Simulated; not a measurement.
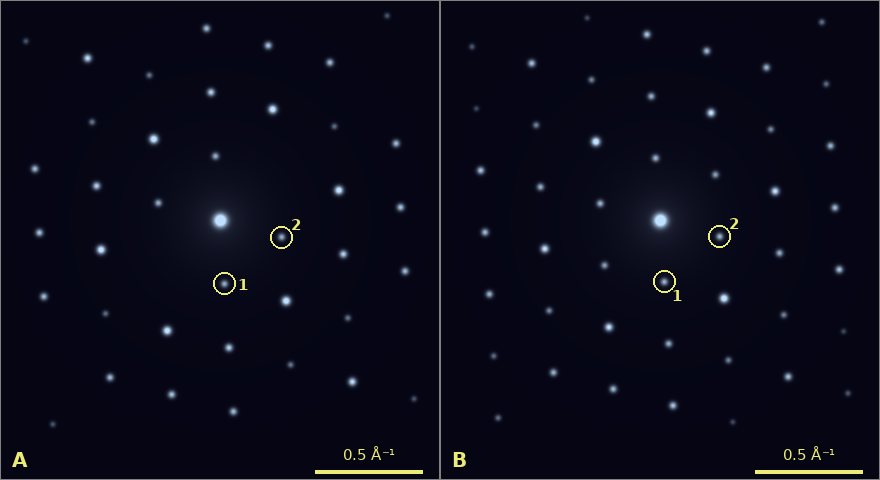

Kinematic electron diffraction patterns (300 kV, B = 0.5 Å², same scale) along [010] of the run's own cell, for the start and the end of one relaxation of FeNiC4 with the program, DFT PBE, scalar-relativistic, plane waves, PAW. k mesh 12×12×12. The start is a generated model structure, and the relaxation ends in the nearest stationary point of its symmetry, not necessarily the ground state. Spot 1 is -1 0 0 and spot 2 is 0 0 1 in both.

Start structure:

```yaml
crystal:
  lattice:
    - [0.00000, 2.88573, 2.88573]
    - [2.88573, 0.00000, 2.88573]
    - [2.88573, 2.88573, 0.00000]
  atoms:
    - { symbol: Fe, position: [0.00000, 0.00000, 0.00000] }
    - { symbol: Ni, position: [0.75000, 0.75000, 0.75000] }
    - { symbol: C, position: [0.37500, 0.87500, 0.37500] }
    - { symbol: C, position: [0.37500, 0.37500, 0.87500] }
    - { symbol: C, position: [0.37500, 0.37500, 0.37500] }
    - { symbol: C, position: [0.87500, 0.37500, 0.37500] }
```

Question: Which pattern belongs to the start structure, and which to the relaxed one?

Answer: A is the start: its cell gives d(1) = 3.332 Å, d(2) = 3.332 Å and an angle of 70.5°. B is the relaxed structure, with d(1) = 3.440 Å (+3.2 %), d(2) = 3.440 Å (+3.2 %) and 70.5°.

Question: Name reflections whose intensity changes strongly on relaxation.

Answer: 1 0 1 comes into sight; 2 0 2 goes from 4.1 to 9 % of the strongest spot; 0 0 2 goes from 38 to 21 % of the strongest spot.

Question: Summarise the relaxation behind the change.

Answer: The volume changed by +10.0 % to 8.81 Å³ an atom; with the mean shift removed, the atoms moved by up to 0.31 Å relative to the cell; the space group stayed F-43m (No. 216); the free energy fell by 320 meV an atom. Relaxed cell: a = 4.213 Å, b = 4.213 Å, c = 4.213 Å, α = 60.00°, β = 60.00°, γ = 60.00°.

Timing: the PBE cell relaxation behind this (6 atoms in its input) took 8.6 min of wall time on one thread of Arm Neoverse V1, with a peak memory of 0.54 GiB. Command: `dft run input.yaml --threads 1 --pin off --max-ram 2560MiB --backend cpu --events-out ev --progress --plain --runs-dir out`. The host was shared, so the time is rough. The program was a development build.
